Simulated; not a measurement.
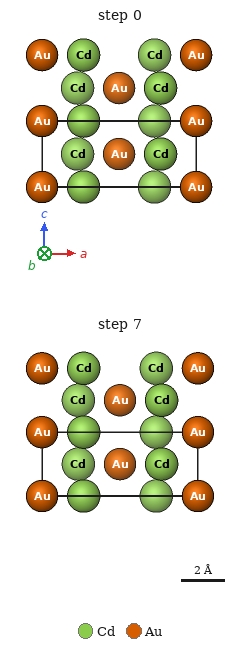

The structure of solid Cd2Au (built on the rutile_136 type) before (top) and after (bottom) a relaxation, at one scale.

The picture is a spheres-only view of the cell of the calculation, repeated 1 × 1 × 2 with one cell outlined, seen along the b axis.

Case: rutile type (P4_2/mnm, No. 136).

These are results of DFT PBE, scalar-relativistic, plane waves, PAW, not measurements.

Input file:
```yaml
crystal:
  lattice:
    - [7.2079019699, 0.0, 0.0]
    - [0.0, 7.2079019699, 0.0]
    - [0.0, 0.0, 3.0877005554]
  atoms:
    - { symbol: Cd, position: [0.2694675926, 0.2694675926, 0.0] }
    - { symbol: Cd, position: [0.2305324074, 0.7694675926, 0.5] }
    - { symbol: Cd, position: [0.7305324074, 0.7305324074, 0.0] }
    - { symbol: Cd, position: [0.7694675926, 0.2305324074, 0.5] }
    - { symbol: Au, position: [0.0, 0.0, 0.0] }
    - { symbol: Au, position: [0.5, 0.5, 0.5] }
basis:
  ecutwfc: 420
kpoints:
  mp_grid: { grid: [6, 6, 12] }
hamiltonian:
  xc: pbe
scf:
  occupations: { method: gaussian, width: 0.1 }
output:
  forces: true
  stress: true
  eigenvalues: true
relax:
  adjacent_minimum: "off"
  f_tol: 0.01
  max_steps: 80
  cell: { stress_tol: 0.05 }
```

Run as
```bash
dft run input.yaml --threads 1 --pin off --max-ram 2560MiB --backend cpu --events-out ev --progress --plain --runs-dir out
```

Summarise the run.

The largest moves relative to the cell, 0.024 Å, are those of Cd1, Cd2, Cd3 and Cd4. Cd2 goes along [1 −1 0]. Au stays in place. Cell: a = b 7.208 → 7.295 Å (+1.2 %), c 3.088 → 2.988 Å (−3.2 %). Volume −0.9 %. Among the contacts that change: Au5–Au5 3.088 → 2.988 Å, Cd1–Cd1 3.088 → 2.988 Å, Cd1–Au6 2.812 → 2.829 Å, Cd1–Au5 2.747 → 2.756 Å. Among the angles between lasting bonds that change: Au5–Cd2–Au5 66.6° → 63.8°. The space group stays P4_2/mnm (No. 136). After 4 accepted moves (7 points after the start) the energy has fallen by 3.3 meV per atom. The largest force component goes from 0.022 to 0.00024 eV/Å. The pressure goes from −0.10 to 0.00 GPa. The line search rejected the trial steps at points 2, 3 of the run, counted from 0. The SCF was repeated once at an unchanged geometry on a basis and grid sized afresh for the cell, which shifted the energy by 0.1 meV per atom at most. Cost: 7.1 min on 1 thread of Intel(R) Xeon(R) Platinum 8488C (Sapphire Rapids) (shared host), peak memory 0.83 GiB.
